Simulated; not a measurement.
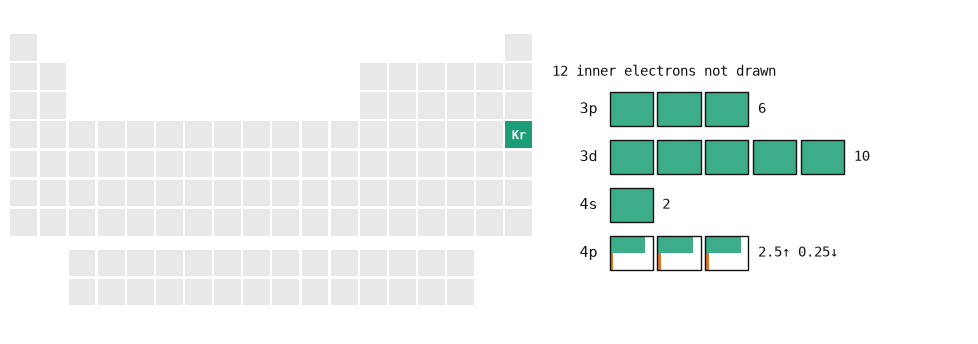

Fig. 1: Left, the place of krypton in the periodic table; right, the outer shells as the input fills them: a box for each of the 2l + 1 orbitals, shaded by the share of the shell that is filled, up spin in the upper half and down spin in the lower, with the electron count at the right.

# Run report: Kr (charge +3.25), atomic calculation

System: Kr with charge +3.25 in the configuration [Ar] 3d10 4s2 4p2.75 (4p: 2.5 up, 0.25 down).
Method: scalar-relativistic Kohn-Sham, PBE, spin-polarised, spherical densities, finite nucleus (the in-house radial solver).

Input file:
```
Z 36
configuration [Ar] 3d10 4s2 4p2.5 4p0.25
relativity scalar-relativistic
functional pbe,pbe
spin polarised
nucleus finite rms 4.1884 fm
c 137.035999084
```

Energies in input and log are in hartree, lengths in bohr (the nuclear radius in fm).

Log:
```
1s      1   1.0000        -521.98207166
2s      1   1.0000         -70.16391425
2p      1   3.0000         -62.23149510
3s      1   1.0000         -11.33144406
3p      1   3.0000          -8.80403988
3d      1   5.0000          -4.62057313
4s      1   1.0000          -2.33895772
4p      1   2.5000          -1.75250931
1s      2   1.0000        -521.97411673
2s      2   1.0000         -70.15957615
2p      2   3.0000         -62.22397854
3s      2   1.0000         -11.32108974
3p      2   3.0000          -8.79229020
3d      2   5.0000          -4.60606372
4s      2   1.0000          -2.23603982
4p      2   0.2500          -1.64914721
Etot -2787.0736358398194
Ekin 2850.9529680060714
Encl -6670.0535853209085
Eh 1127.2079878999452
Exc -95.18100642492765
err 3.9954369894116835e-09
it 15
```

Orbitals:

| orbital | occupation | energy (eV) | ⟨r⟩ (bohr) | outer maximum (bohr) |
| --- | --- | --- | --- | --- |
| 1s up | 1 | −14203.9 | 0.04149 | 0.0271 |
| 1s down | 1 | −14203.6 | 0.04149 | 0.0271 |
| 2s up | 1 | −1909.3 | 0.1835 | 0.154 |
| 2s down | 1 | −1909.1 | 0.1835 | 0.154 |
| 2p up | 3 | −1693.4 | 0.1601 | 0.123 |
| 2p down | 3 | −1693.2 | 0.1601 | 0.123 |
| 3s up | 1 | −308.344 | 0.5300 | 0.467 |
| 3s down | 1 | −308.063 | 0.5298 | 0.467 |
| 3p up | 3 | −239.570 | 0.5401 | 0.463 |
| 3p down | 3 | −239.250 | 0.5397 | 0.463 |
| 3d up | 5 | −125.732 | 0.5541 | 0.411 |
| 3d down | 5 | −125.337 | 0.5521 | 0.411 |
| 4s up | 1 | −63.646 | 1.456 | 1.30 |
| 4s down | 1 | −60.846 | 1.455 | 1.29 |
| 4p up | 2.5 | −47.688 | 1.640 | 1.44 |
| 4p down | 0.25 | −44.876 | 1.653 | 1.44 |

Slater integrals of the outer shells (hartree):

| integral | value |
| --- | --- |
| F0(4p,4p) | 0.5488 |
| F2(4p,4p) | 0.2925 |
| F0(4p,4s) | 0.5797 |
| G1(4p,4s) | 0.3932 |
| F0(4p,3d) | 0.7065 |
| F2(4p,3d) | 0.1584 |
| G1(4p,3d) | 0.0539 |
| G3(4p,3d) | 0.0503 |

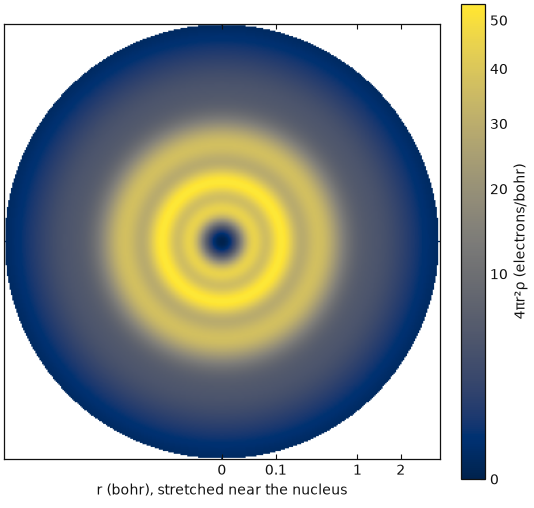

Fig. 2: The radial density 4πr²ρ as a disc about the nucleus, with the radius drawn as r to the power 0.4. There are 3 maxima, at r = 0.0292, 0.130 and 0.432 bohr, parted by minima at 0.0604 and 0.274 bohr, inside which lie 2.1 and 11.0 electrons. The configuration has 4 principal shells, so not every shell has a maximum of its own.

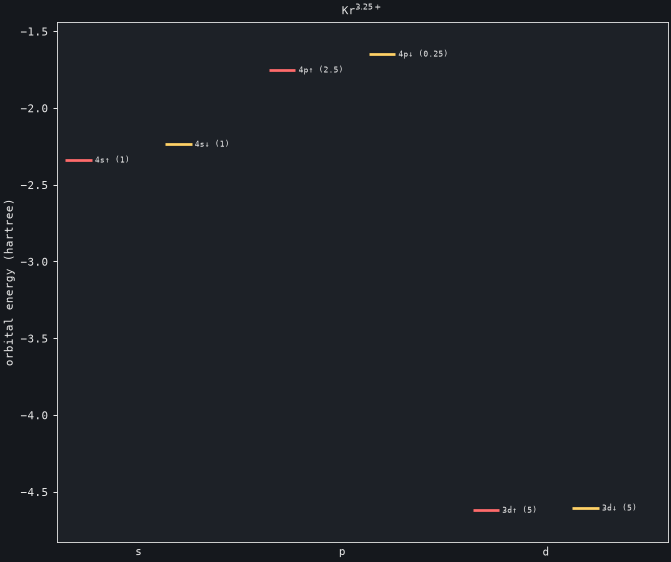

Fig. 3: The outer levels are drawn (occupations in brackets, up spins at the left of each column and down spins at the right). The highest occupied level is 4p down at −1.65 hartree. From the top down the occupied levels run 4p down (−1.65 hartree), 4p up (−1.75 hartree), 4s down (−2.24 hartree), 4s up (−2.34 hartree), 3d down (−4.61 hartree), 3d up (−4.62 hartree). The largest exchange splitting (down less up) among the shells drawn in both spins is that of 4p, 0.103 hartree.

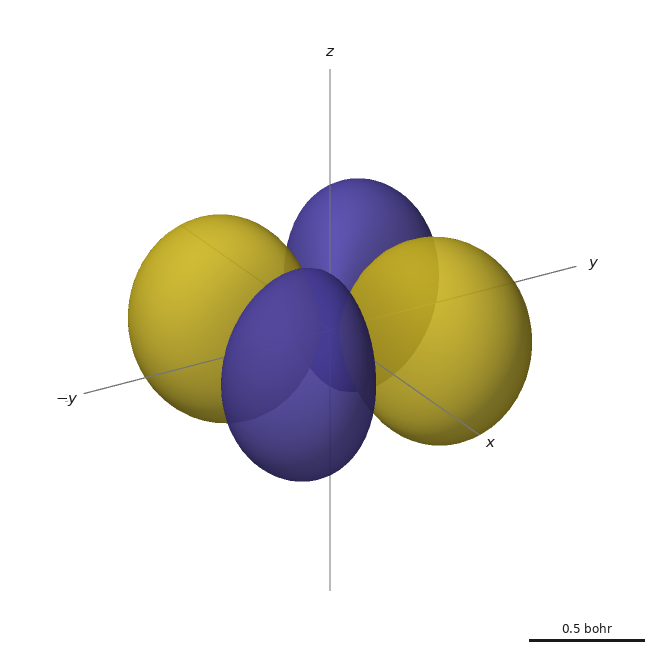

Fig. 4: The 3d(xy) orbital of up spin. The surface of constant |ψ| that holds about 80 % of the electron is drawn, yellow where ψ is positive and blue where it is negative. The radial function comes from the spherical calculation and is multiplied by a real spherical harmonic; the overall sign is chosen so that the largest lobe of P(r) is positive; at the scalar-relativistic level it is the large component. It has the nodal planes xz and yz and no radial node. The maximum of P² lies at 0.411 bohr, ⟨r⟩ = 0.554 bohr, 90 % of the charge lies within 0.907 bohr, and the eigenvalue is −125.7 eV, with 5 electrons in the shell for this spin.

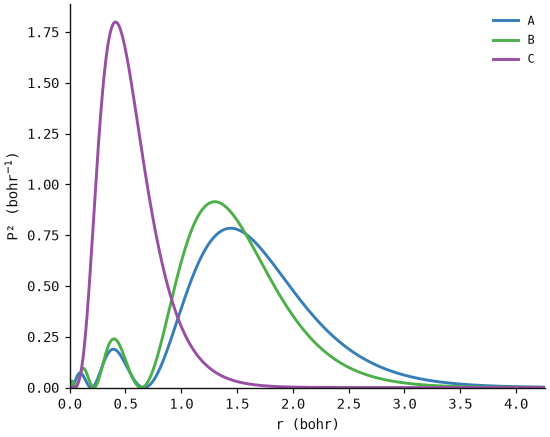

Fig. 5: The radial probability densities P² of 3d up, 4s up and 4p up. A is 4p up; B is 4s up; C is 3d up. 3d up: outer maximum at 0.411 bohr, ⟨r⟩ = 0.554 bohr, 0 nodes, eigenvalue −125.7 eV; 4s up: outer maximum at 1.30 bohr, ⟨r⟩ = 1.46 bohr, 3 nodes, eigenvalue −63.6 eV; 4p up: outer maximum at 1.44 bohr, ⟨r⟩ = 1.64 bohr, 2 nodes, eigenvalue −47.7 eV.

Results in brief:

| quantity | value |
| --- | --- |
| outcome | converged |
| total energy | −2787.0736 hartree |
| kinetic energy | 2850.9530 hartree |
| electron–nucleus energy | −6670.0536 hartree |
| Hartree energy | 1127.2080 hartree |
| exchange–correlation energy | −95.181006 hartree |
| radius at density 0.001 e/bohr³ | 3.20 bohr |
| SCF iterations | 15 |
| hardware | 1 CPU thread, shared host |

Timing: the run behind this took 0.23 s (wall time) on one thread (processor not recorded).
